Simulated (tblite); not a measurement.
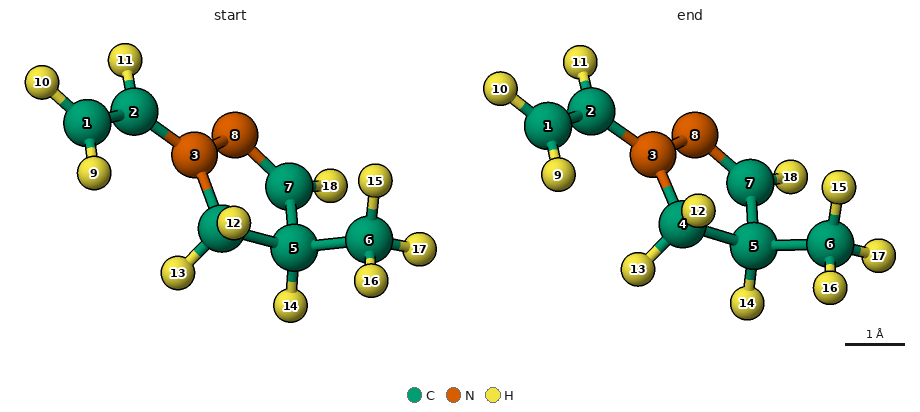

The structure of C6H10N2 before (left) and after (right) a relaxation, at one scale.

Style: ball-and-stick. Shown from a free direction.

Computed with GFN2-xTB geometry optimisation, gas phase (tblite). 

**What changed between the two?**

The largest move after the best rigid fit is that of H12, 0.23 Å. By element the largest moves are H 0.23 Å, C 0.09 Å, N 0.04 Å. Near-neighbour distances that change, for instance: C7–H18 1.105 → 1.072 Å, C5–C7 1.483 → 1.513 Å, N3–N8 1.365 → 1.338 Å, C7–N8 1.298 → 1.273 Å. Bond angles that change, for instance: C1–C2–N3 130.6° → 125.5°, C5–C7–H18 120.6° → 124.7°, N3–N8–C7 106.9° → 110.2°. The energy falls by 0.156 eV in 69 geometry steps. Cost: 0.37 s on 1 thread of Intel(R) Xeon(R) Platinum 8488C (shared host).
